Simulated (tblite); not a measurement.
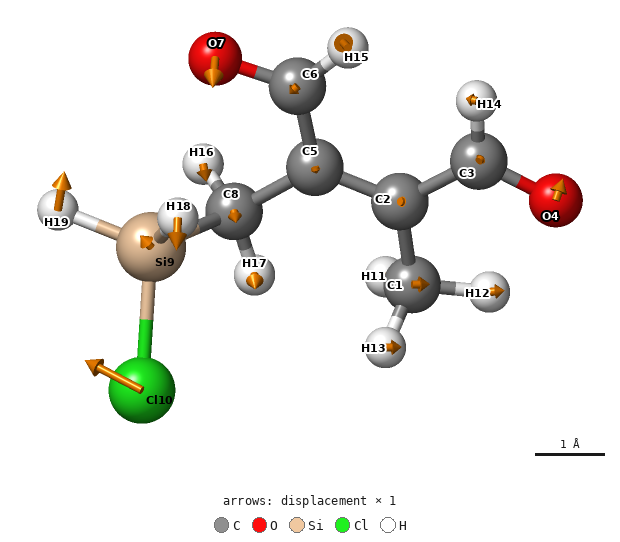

A relaxation of C6H9ClO2Si. The starting structure is drawn; orange arrows show the displacements, at their true length. The two geometries are superimposed by the best rigid fit.

The picture is a ball-and-stick view, seen at a tilt.

These are results of tblite 0.8.0, GFN2-xTB geometry optimisation, gas phase, not measurements. 

Atoms of which element are displaced furthest, and by how much?

Answer. Chlorine: up to 1.00 Å, against 0.61 Å for hydrogen.

What did the optimiser do to the structure, and how much energy did it gain?

Answer. Over 130 geometry steps the energy falls by 81.5 kJ/mol. The largest move after the best rigid fit is that of Cl10, 1.00 Å. By element the largest moves are Cl 1.00 Å, H 0.61 Å, O 0.56 Å, C 0.27 Å, Si 0.26 Å. Near-neighbour distances that change, for instance: O7–Si9 2.900 → 2.437 Å, C8–Si9 1.861 → 1.931 Å, C3–O4 1.268 → 1.206 Å, C1–H12 1.136 → 1.088 Å. Bond angles that change, for instance: H18–Si9–H19 107.7° → 118.6°, C2–C3–H14 124.7° → 115.6°, C5–C6–H15 126.0° → 118.6°. Among other motions, groups turn about C8–Si9 by about 30°, C5–C6 by about 25°.

Timing: the GFN2-xTB geometry optimisation behind this (19 atoms in its input) took 2.4 s of wall time on one thread of Arm Neoverse N1, with a peak memory of 0.18 GiB. The host was shared, so the time is rough.
